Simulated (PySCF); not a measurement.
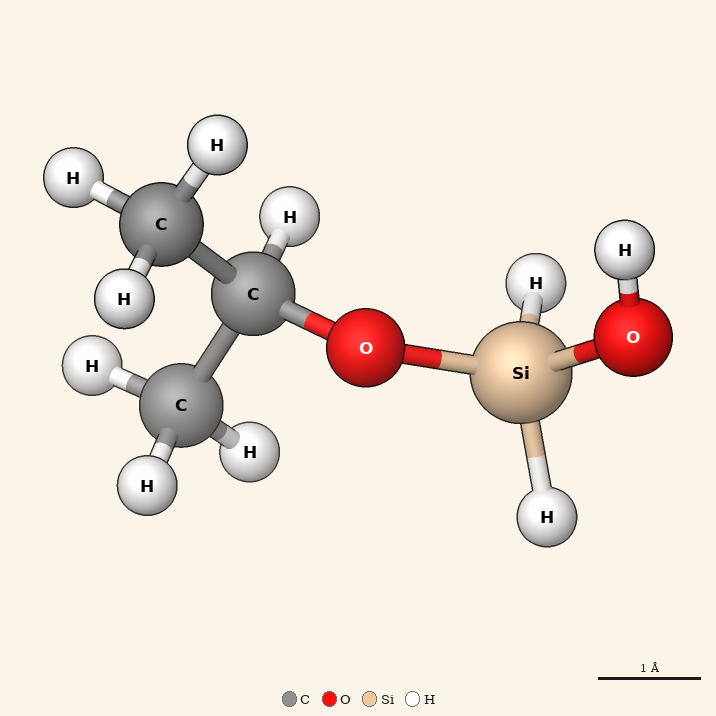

(Drawn from a calculation with PySCF.)

Ball-and-stick drawing of a structure. Every bond is drawn as one stick, whatever its order.

**Count the atoms of each element.**

C₃H₁₀O₂Si, 16 atoms: 3 carbon, 10 hydrogen, 2 oxygen and 1 silicon.

**Does it have rings?**

It has no ring.

**Name functional groups in it.**

Among them: Si–H bond, Si–O bond.

Timing: the PBE0-D3(BJ)/def2-SVP geometry optimisation behind this (16 atoms in its input) took 91 s of wall time on one thread (processor not recorded).
